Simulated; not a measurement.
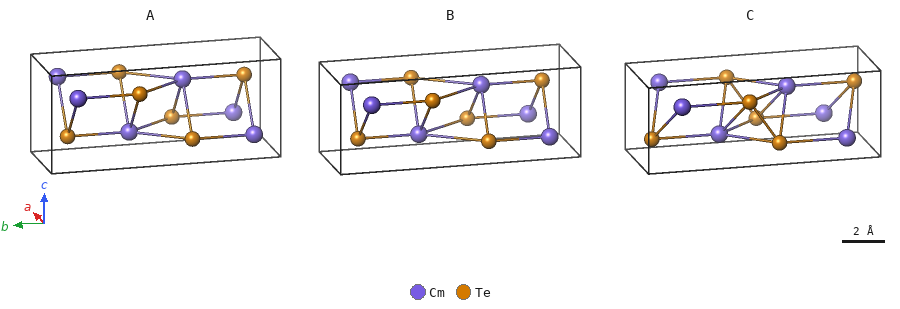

3 geometries from one relaxation of crystalline CmTe (built on the CrB type) (coarse preliminary run), in shuffled order. Style: ball-and-stick. Shown: the conventional cell (2 times the calculation's cell), from a free direction. Lengths and directions refer to the drawn axes.

The calculation used DFT PBEsol, scalar-relativistic, plane waves, PAW. (plane-wave cutoff 420 eV; k-point mesh 4 × 4 × 4; occupations gaussian; smearing width 0.05 eV; collinear spin; cell relaxed at fixed volume; force threshold 0.04 eV/Å; at most 40 steps)

Q: Order the frames from highest to lowest energy.

A: C, B, A. They are steps 0, 4, 9, at +820 meV per atom, +18.9 meV per atom relative to the last. The largest moves relative to the cell, 0.59 Å, are those of Te atoms. By element the largest moves are Te 0.59 Å, Cm 0.34 Å. The drawn cell changes at constant volume: a 4.432 → 3.953 Å (−10.8 %), b 11.711 → 11.558 Å (−1.3 %), c 4.367 → 4.960 Å (+13.6 %). Near-neighbour distances that change, for instance: Te–Te 2.648 → 3.631 Å, Cm–Te 3.405 → 3.112 Å, Cm–Te 3.253 → 3.171 Å, Cm–Te 3.304 → 3.320 Å. Bonds break: Te–Te (2.65 → 3.63 Å). The space group stays Cmcm (No. 63). The energy falls by 820 meV per atom in 8 accepted moves (9 points after the start). The largest force component goes from 4.8 to 0.031 eV/Å. Pressure: 4.93 GPa at the start and −0.61 GPa at the end. The SCF was repeated once at an unchanged geometry on a basis and grid sized afresh for the cell, which shifted the energy by 2.9 meV per atom at most. The run may lie on a higher electronic state than the lowest, so the end point isn't shown to be the ground-state structure.

Run time: the PBEsol fixed-volume relaxation behind this (4 atoms in its input) took 2.7 min on 4 threads (processor not recorded). Launch command: `dft run input.yaml --threads 4 --pin off --max-ram 4096MiB --backend cpu --events-out ev --progress --plain --runs-dir out`. The program was a development build.
